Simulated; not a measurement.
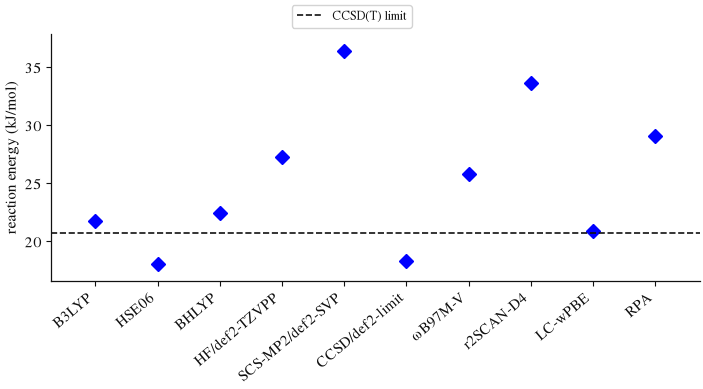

Electronic reaction energy of GeF₄ ([F][Ge]([F])([F])[F]) + H₂ ([H][H]) → GeHF₃ ([F][GeH]([F])[F]) + HF (F) (SMILES in brackets) at several levels (functionals in def2-TZVPP unless a basis is named), isolated molecules at PBE0-D4 triple-zeta geometries, minima by their frequencies, no zero-point or thermal terms. The line is frozen-core CCSD(T) at the basis limit (MP2 extrapolated from triple and quadruple zeta, plus CCSD(T) less MP2 in a smaller set). RPA holds a correlation term that converges slowly with the basis, so part of the distance to the limit is basis error. No dispersion term is added to B3LYP, HSE06, BHLYP and LC-wPBE. The distance of SCS-MP2/def2-SVP to the limit includes basis error. The limit lies 8.0 kJ/mol from CCSD(T)/def2-TZVPP, so the line itself is uncertain by a part of that.

Which level comes closest to the line (CCSD(T) limit), and which misses most?

Closest LC-wPBE (20.9 kJ/mol), against 20.7 kJ/mol; farthest SCS-MP2/def2-SVP (36.4 kJ/mol).

What do zero-point energy and temperature add?

Zero-point change 12.6 kJ/mol; at 298.15 K and 1 bar the CCSD(T) limit plus thermal terms gives an enthalpy of reaction of 31.0 and a free energy of 20.7 kJ/mol (harmonic PBE0-D4 modes, ideal gas).

Note: no scalar relativity up to krypton; outer-core shells are correlated without core-valence functions, which makes the correlated values less sure.
